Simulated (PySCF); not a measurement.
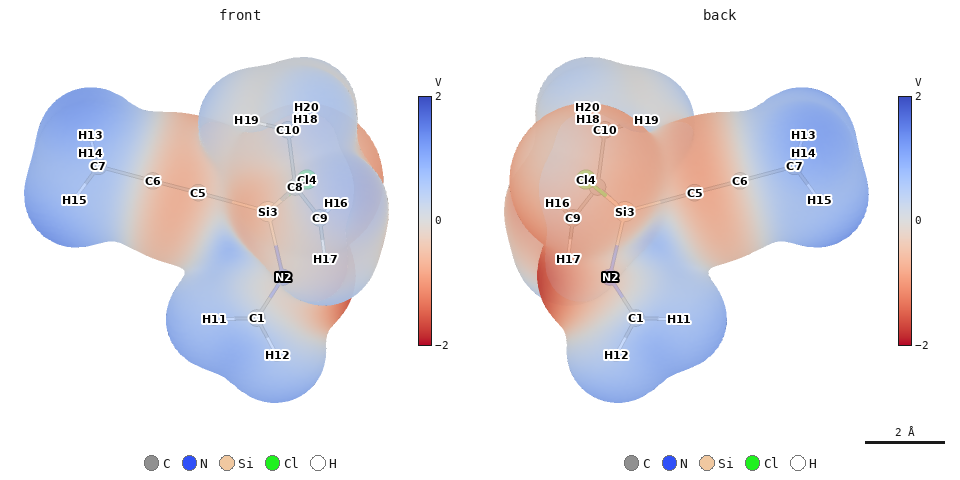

Figure. C7H10ClNSi. The molecular electrostatic potential painted on the density surface at 0.002 e/bohr³, seen from the front and from behind; red is negative and blue positive.

Geometry: GFN2-xTB.

Level of theory: PBE0/pcSseg-1, SCF density, gas phase, non-relativistic in PySCF 2.14.0.

| atom | x (Å) | y (Å) | z (Å) |
| --- | --- | --- | --- |
| C | 0.0097 | 2.7040 | -1.5483 |
| N | -0.3965 | 1.5399 | -1.7280 |
| Si | -0.0378 | 0.0115 | -1.0074 |
| Cl | 0.5862 | -1.1229 | -2.5758 |
| C | 1.2689 | -0.0406 | 0.3024 |
| C | 2.1159 | -0.0582 | 1.1602 |
| C | 3.1313 | -0.0915 | 2.1865 |
| C | -1.6558 | -0.6600 | -0.2989 |
| C | -2.7955 | 0.0140 | -0.3599 |
| C | -1.5755 | -2.0138 | 0.3372 |
| H | 0.7600 | 2.9953 | -0.8080 |
| H | -0.3957 | 3.5058 | -2.1607 |
| H | 2.8285 | -0.7657 | 2.9875 |
| H | 4.0722 | -0.4426 | 1.7637 |
| H | 3.2780 | 0.9063 | 2.5997 |
| H | -3.7165 | -0.3853 | 0.0390 |
| H | -2.8552 | 0.9881 | -0.8148 |
| H | -2.5470 | -2.3348 | 0.7078 |
| H | -0.8680 | -1.9946 | 1.1655 |
| H | -1.2122 | -2.7441 | -0.3846 |

### Which sites attract a positive test charge, and which a negative one?

A positive charge is drawn to the negative regions and a negative charge to the positive ones. The most negative region (about −1.6 V) lies over N2, the most positive (about +1.1 V) over H13, H14 and H15. N2 is a likely acceptor of a hydrogen bond.

The PBE0/pcSseg-1 NMR shielding run behind this (20 atoms in its input) took 2.1 min on one thread of Arm Neoverse N1, with a peak memory of 1 GiB. The host was shared with other jobs, which can slow a run.
